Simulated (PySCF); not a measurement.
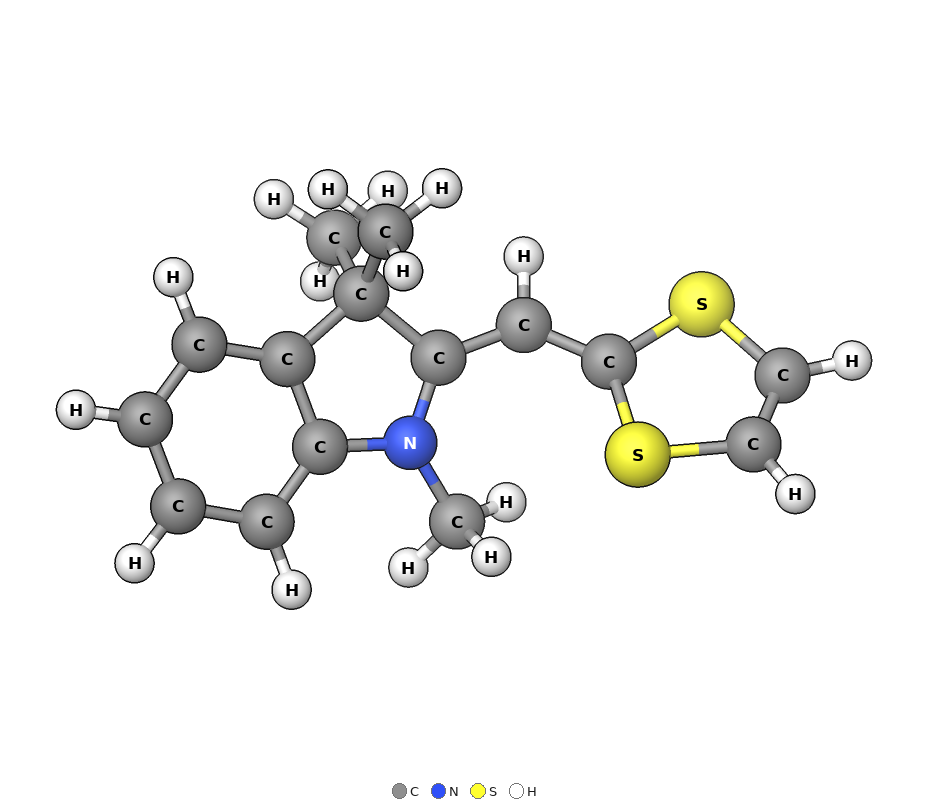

Charge +1, singlet. The geometry was computed by an optimisation with GFN2-xTB. No frequency run is at hand to confirm it as a minimum. Properties computed with PBE/6-31G*, gas phase (PySCF 2.14.0). Excitations: vertical, linear response.

### Give the HOMO energy (Kohn–Sham orbital) at this level.

−8.44 eV.

### Estimate the HOMO–LUMO gap.

2.06 eV.

### What is the mean static polarisability?

226.7 bohr³.

### Give the lowest vertical singlet excitation at this level.

2.79 eV.

Time and hardware: the TDDFT PBE/6-31G* run behind this (34 atoms in its input) took 37 s (wall time) on one thread of Arm Neoverse V2, with a peak memory of 0.6 GiB. The host was shared with other jobs, which can slow a run.
